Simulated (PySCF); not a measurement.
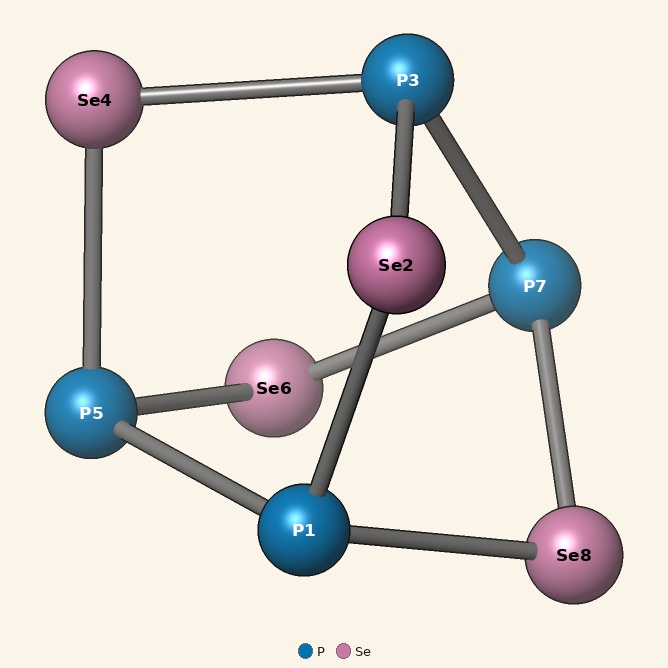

Atoms fade into the background with distance from the viewer. The computed structure is the end point of a PBE0-D3(BJ)/def2-SVP optimisation. No frequency run is at hand to confirm it as a minimum.

Q: How is the 5-membered ring P1–P5–Se6–P7–Se8 puckered?

A: It is an envelope, with P7 as the flap. The Cremer–Pople amplitude Q is 1.00 Å.

Q: Give the torsion angles round the ring, beginning with the bond from its second to its third atom.

A: −39°, 64°, −65°, 39°, 0°.

Cost: a run of the PBE0-D3(BJ)/def2-SVP geometry optimisation behind this (8 atoms in its input) took 3.7 min of wall time on one thread of AMD EPYC 9R45, with a peak memory of 1.6 GiB. The host was shared, so the time is rough.
